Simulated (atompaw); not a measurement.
**Pseudopotential generation for ruthenium: PAW (atompaw), LDA (PW92)**

Do these settings give a usable potential? It is generated, then checked for scattering, ghosts and hardness.

Method: atompaw 4.2.0.5, LDA (PW92), scalar-relativistic.

### Step 1. Settings

Typed settings, in words:

```json
{"element": "ruthenium (Ru, Z = 44)", "type": "PAW", "frozen core": "[Ar] 3d10", "valence charge": "16", "reference configuration": "4s2 4p6 4d7 5s1 5p0", "partial waves": "4s (bound): rc 1.60 bohr; 5s (bound): rc 1.65 bohr; 4p (bound): rc 1.20 bohr; 5p (bound, empty): rc 1.70 bohr; 4d (bound): rc 1.20 bohr; 4d channel at -0.05 Ry: rc 1.20 bohr", "local potential": "vpsmatchnc scheme with l = 3 at 1 Ry, radius 1.20 bohr", "core correction": "smooth core density matched at 1.40 bohr", "augmentation charge": "sinc compensation charge, radius 1.60 bohr; PAW radius 1.70 bohr; waves and projectors: custom polynom2 7 10 vanderbiltortho"}
```

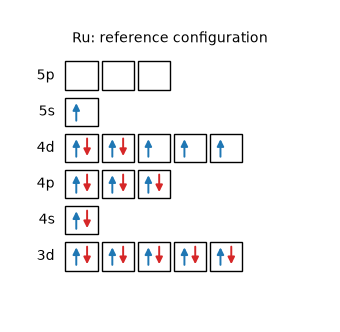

The outer shells as boxes. The arrows follow Hund's rule for the drawing; the calculation itself is spin-unpolarised.

The nodes and maxima of the atom's own shells, from an earlier all-electron run, set the scale for the radii.

All-electron outer shells of the reference configuration (LDA (PW92), scalar-relativistic, ld1.x):

| shell | level (eV) | outermost node (bohr) | outermost maximum (bohr) |
| --- | --- | --- | --- |
| 3p | -446.90 | 0.16 | 0.36 |
| 3d | -273.48 | – | 0.30 |
| 4s | -76.44 | 0.48 | 0.91 |
| 4p | -46.53 | 0.49 | 0.98 |
| 4d | -5.40 | 0.48 | 1.21 |
| 5s | -4.51 | 1.24 | 2.73 |
| 5p | -1.03 | 1.41 | 3.82 |

### Step 2. The generation run

File Ru.input:

```
Ru 44
LDA-PW scalarrelativistic loggrid 1500 logderivrange -8 5 326
5 5 4 0 0 0
5 0 1
5 1 0
4 2 7
0 0 0
c
c
c
v
v
c
c
v
v
c
v
2
1.70 1.60 1.20 1.40
n
n
y
-0.05
n
custom polynom2 7 10 vanderbiltortho sinc
3 1 vpsmatchnc
1.60
1.65
1.20
1.70
1.20
1.20
PWSCFOUT
UPFDX 0.0125d0 UPFXMIN -7.d0 UPFZMESH 44.d0
END
```

The run is started by

```sh
$ atompaw < Ru.input > Ru.log
```

Output in the file Ru (summary file):

```text
 Completed calculations for Ru (AE)

 Exchange-correlation type: LDA, Perdew-Wang correlation

 Radial integration grid is logarithmic 
 r0 =   1.9588811E-04 h =   8.6190767E-03   n =      1500 rmax =   8.0000000E+01

 Scalar relativistic calculation

 AEatom converged in  31 iterations
   nz     =  44.00
   delta  =       2.107992369030E-15

 All Electron Orbital energies:         
  n  l      occupancy      energy
  1  0      2.0000000E+00 -1.6102486E+03
  2  0      2.0000000E+00 -2.3157942E+02
  3  0      2.0000000E+00 -4.0741504E+01
  4  0      2.0000000E+00 -5.6183155E+00
  5  0      1.0000000E+00 -3.3153413E-01
  2  1      6.0000000E+00 -2.0755359E+02
  3  1      6.0000000E+00 -3.2846411E+01
  4  1      6.0000000E+00 -3.4198330E+00
  5  1      0.0000000E+00 -7.5856680E-02
  3  2      1.0000000E+01 -2.0100729E+01
  4  2      7.0000000E+00 -3.9694022E-01

 Total energy
   Total                    :    -9052.55693290704767

 ---
 Completed calculations for Ru (SC)

 Exchange-correlation type: LDA, Perdew-Wang correlation

 Radial integration grid is logarithmic 
 r0 =   1.9588811E-04 h =   8.6190767E-03   n =      1500 rmax =   8.0000000E+01

 Scalar relativistic calculation

 SCatom converged in   5 iterations
   nz     =  44.00
   delta  =       8.474945790163E-16

 Valence Electron Orbital energies:         
  n  l      occupancy      energy
   4  0      2.0000000E+00 -5.6183155E+00
   5  0      1.0000000E+00 -3.3153413E-01
   4  1      6.0000000E+00 -3.4198330E+00
   5  1      0.0000000E+00 -7.5856679E-02
   4  2      7.0000000E+00 -3.9694022E-01

 Total energy
   Total                    :    -9052.55693289230476
   Valence                  :     -421.93601535676407

 PAW parameters: 
       lmax =            2
         rc =    1.7122468616551869     
        irc =         1054
   rc_shape =    1.6119841478095356     
    rc_vloc =    1.2024676518267350     
    rc_core =    1.4043051334561634     
   Vloc: VPS match (norm-conservation) with l= 3;e=   1.0000E+00
   Projector type: improved polynomial pseudization + Vanderbilt ortho.
   Sinc^2 compensation charge shape zeroed at   1.6120E+00

 Number of basis functions     6
 No.   n  nodes  l      Energy         Cp coeff         Occ
  1    4    3    0   -0.5618315E+01  0.2675170E+01  0.2000000E+01
  2    5    4    0   -0.3315341E+00  0.2840976E+02  0.1000000E+01
  3    4    2    1   -0.3419833E+01  0.9542804E+00  0.6000000E+01
  4    5    3    1   -0.7585668E-01  0.6008936E+02  0.0000000E+00
  5    4    1    2   -0.3969402E+00  0.1138809E+04  0.7000000E+01
  6  999    2    2   -0.5000000E-01  0.3803757E+03  0.0000000E+00

 Eigenvalues of overlap operator (in the basis of projectors):
    1        4.68499451E-01
    2        1.12372853E+00
    3        1.77994333E+00
    4        7.11010604E+01
    5        3.22477807E+03
    6        4.10499209E+05

 Orbital leakage outside PAW augmentation regions
   orb  is_core?  %out_of_sphere
   1 0    T          -0.00
   2 0    T           0.00
   3 0    T           0.00
   4 0    F           4.06
   5 0    F          94.30
   2 1    T           0.00
   3 1    T           0.00
   4 1    F           8.91
   5 1    F          98.21
   3 2    T           0.00
   4 2    F          40.32

 Summary of PAW energies
   Total valence energy     :   -421.93510929565070
   Smooth energy            :     18.52826443630047
   One center               :   -440.46337373195115
   Smooth kinetic           :     61.54670093697811
   Vloc energy              :    -62.92913463449567
   Smooth exch-corr         :    -20.16958432631417
   One-center xc            :   -237.52045597966384
```

Run time: 2.7 s. Hardware: 1 thread, shared host.

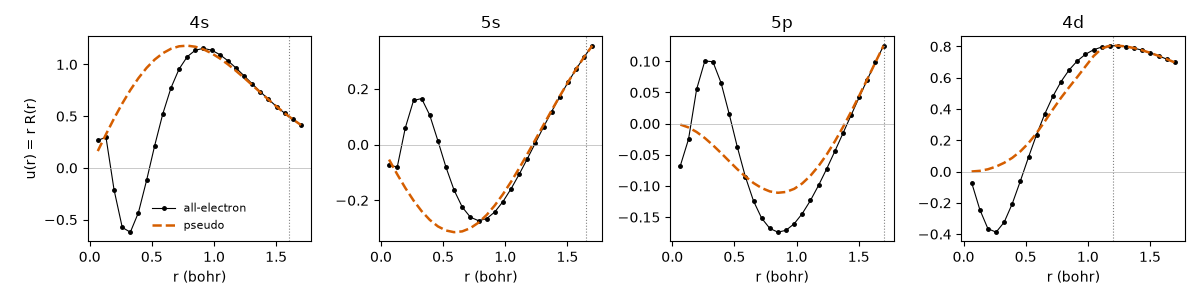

All-electron and pseudo partial waves (4s, 5s, 5p, 4d), with the matching radii dotted. The curves join 26 sampled radii, too few to resolve the innermost nodes.

### Step 3. Logarithmic derivatives

Taken from the files of the generation run. The phase is arctan(r·u′/u) with u = r·R, unwrapped, with energies in Ry. A pole is an energy at which the radial function vanishes at the test radius. The pseudo phase is shifted by a multiple of π to meet the all-electron one at the reference energy. Levels narrower than the energy grid can be missing from the poles. The last column is the largest difference on the grid between −1 and +1 Ry.

| channel | radius (bohr) | reference (Ry) | poles AE | poles PS | window around the reference with phases within 0.05 rad (Ry) | largest difference near zero (rad) |
| --- | --- | --- | --- | --- | --- | --- |
| s | 1.71 | -0.33 | -4.89 | -4.89 | the whole range | 0.000 |
| p | 1.71 | -0.08 | -2.29 | -2.30, 2.08 | below 1.4 | 0.006 |
| d | 1.71 | -0.40 | 1.91 | 1.91 | the whole range | 0.000 |

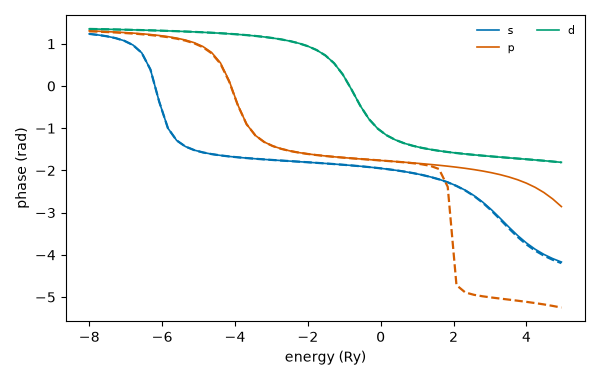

Phases by channel: all-electron solid, pseudo dashed.

### Step 4. Plane-wave convergence, by spherical Bessel functions

A separate test, outside the generator: the pseudo-atom's Hamiltonian at the reference potential is diagonalised in spherical Bessel functions j_l(qr) that vanish at 20 bohr, with q² up to the cutoff.

All-electron valence levels (Ry): 4s -5.6183, 5s -0.3315, 4p -3.4198, 5p -0.0759, 4d -0.3969. The lowest levels of each channel (Ry) by cutoff; the last column sums, over occupied levels, occupation times the distance from the level at 400 Ry. A positive value at high cutoff is not a bound level.

| cutoff (Ry) | s #1 | s #2 | s #3 | p #1 | p #2 | d #1 | f #1 | Σ f·Δε (mRy) |
| --- | --- | --- | --- | --- | --- | --- | --- | --- |
| 8 | -5.3725 | -0.2992 | 0.0146 | -1.1518 | -0.0170 | 0.0368 | 0.1103 | 17156.6 |
| 18 | -5.6171 | -0.3313 | 0.0114 | -3.3037 | -0.0751 | -0.2768 | 0.1103 | 1529.2 |
| 35 | -5.6182 | -0.3315 | 0.0114 | -3.4156 | -0.0758 | -0.3726 | 0.1103 | 184.5 |
| 55 | -5.6185 | -5.0248 | -0.3315 | -3.4179 | -0.0758 | -0.3826 | 0.1103 | 100.7 |
| 90 | -23.1098 | -5.6183 | -0.3315 | -3.4184 | -0.0758 | -0.3849 | 0.1103 | 81.2 |
| 140 | -29.6406 | -5.6183 | -0.3315 | -3.4188 | -0.0758 | -0.3866 | 0.1103 | 67.6 |
| 230 | -30.6483 | -5.6183 | -0.3315 | -3.4194 | -0.0758 | -0.3907 | 0.1103 | 34.9 |
| 400 | -30.6869 | -5.6183 | -0.3315 | -3.4197 | -0.0758 | -0.3954 | 0.1103 | 0.0 |

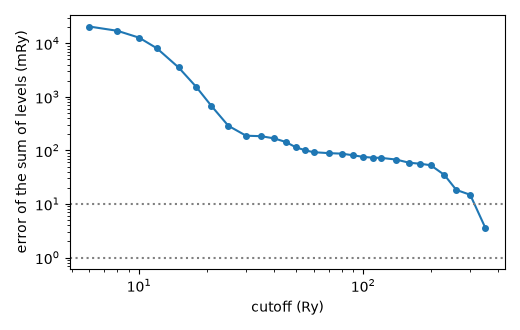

Occupation-weighted error of the valence levels against the cutoff; the dotted lines mark 10 and 1 mRy.

The sum stays within 10 mRy only somewhere over 300 Ry and within 1 mRy only somewhere over 300 Ry. The sum leaves out empty levels, which can need more. Ghost test: ghost state, bound below the all-electron valence or empty levels of the same l: s at -417.5 eV.

### Step 5. Outcome

```
                                                quantity                                      value
               cutoffs for 10 and 1 mRy, occupied levels                over 300 Ry and over 300 Ry
                                            bound ghosts                            s at -417.52 eV
largest phase difference near zero energy, channels read                                  0.006 rad
         lowest eigenvalue of the overlap (Bessel basis)                                  0.222 (s)
        share of valence orbitals outside the PAW sphere  4s 4 %, 5s 94 %, 4p 9 %, 5p 98 %, 4d 40 %
                                                UPF file                                    written
```

It has a bound ghost (s), a state that the atom doesn't have, and that rules the file out. It counts as very hard, with over 300 Ry needed at the looser tolerance. The slowest occupied level is 4d: taken alone it needs over 300 Ry to come within 1 mRy, against 140 Ry for 4p. Near zero energy the phases of the channels with partial waves agree within 0.006 rad.
